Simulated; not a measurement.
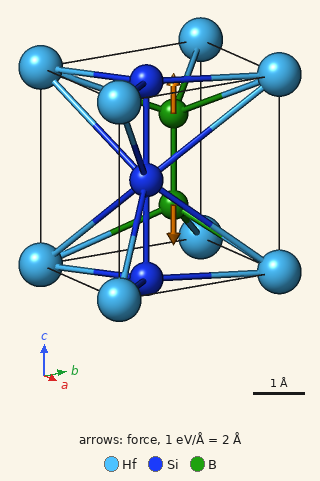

Starting geometry of crystalline HfSi₂B₂ (a generated structure, set up in P-6m2) (coarse preliminary run) with the computed forces as orange arrows. A ball-and-stick model of the cell of the calculation, seen slightly off an axis.

Level of theory: DFT PBE, scalar-relativistic, plane waves, PAW.

Input file:
```yaml
crystal:
  lattice:
    - [4.77442515, 0.0, 0.0]
    - [-2.38721257, 4.13477347, 0.0]
    - [0.0, 0.0, 3.92216915]
  atoms:
    - { symbol: Hf, position: [0.0, 0.0, 0.0] }
    - { symbol: Si, position: [0.66666667, 0.33333333, 0.0] }
    - { symbol: Si, position: [0.66666667, 0.33333333, 0.5] }
    - { symbol: B, position: [0.33333333, 0.66666667, 0.26879138] }
    - { symbol: B, position: [0.33333333, 0.66666667, 0.73120862] }
basis:
  ecutwfc: 420
kpoints:
  mp_grid: { grid: [6, 6, 4] }
hamiltonian:
  xc: pbe
scf:
  occupations: { method: gaussian, width: 0.1 }
  lower_state_search: "off"
output:
  forces: true
  stress: true
  eigenvalues: true
relax:
  adjacent_minimum: "off"
  f_tol: 0.04
  max_steps: 70
  cell: { stress_tol: 0.4 }
```

Launched with:
```bash
dft run input.yaml --threads 1 --pin off --max-ram 2560MiB --backend cpu --events-out ev --progress --plain --runs-dir out
```

What follows when this structure is relaxed?

It isn't relaxed: the largest force vector, on B atoms, is 0.41 eV/Å. Measured relative to the changing cell, the final displacements run against the starting forces (cosine between the two patterns −1.00). The largest moves relative to the cell, 0.24 Å, are those of B4 and B5. B5 goes along −c. Si and Hf stay in place. The drawn cell changes as follows: a = b 4.774 → 4.322 Å (−9.5 %), c 3.922 → 4.651 Å (+18.6 %); the volume changes by −2.8 %. Near-neighbour distances that change, for instance: B4–B5 2.108 → 2.988 Å, Si2–Si3 1.961 → 2.326 Å, Hf1–Si2 2.757 → 2.495 Å, B4–B5 (another image) 1.814 → 1.663 Å. Among the angles between lasting bonds that change: Hf1–B4–Hf1 108.0° → 96.0°, Hf1–B4–B5 110.9° → 120.9°. The space group stays P-6m2 (No. 187). After 7 accepted moves (10 points after the start) the energy has fallen by 267 meV per atom. The largest force component goes from 0.41 to 0.0063 eV/Å. The pressure goes from −0.52 to 0.02 GPa. The line search rejected the trial step at point 5 of the run, counted from 0. The SCF was repeated twice at an unchanged geometry on a basis and grid sized afresh for the cell, which shifted the energy by 3.0 meV per atom at most. The run took 43 s on 1 thread of Intel(R) Xeon(R) Platinum 8488C (Sapphire Rapids) (shared host), peak memory 0.41 GiB.

Limits of the set-up: the k-point mesh may be coarse for a cell with partly filled bands.
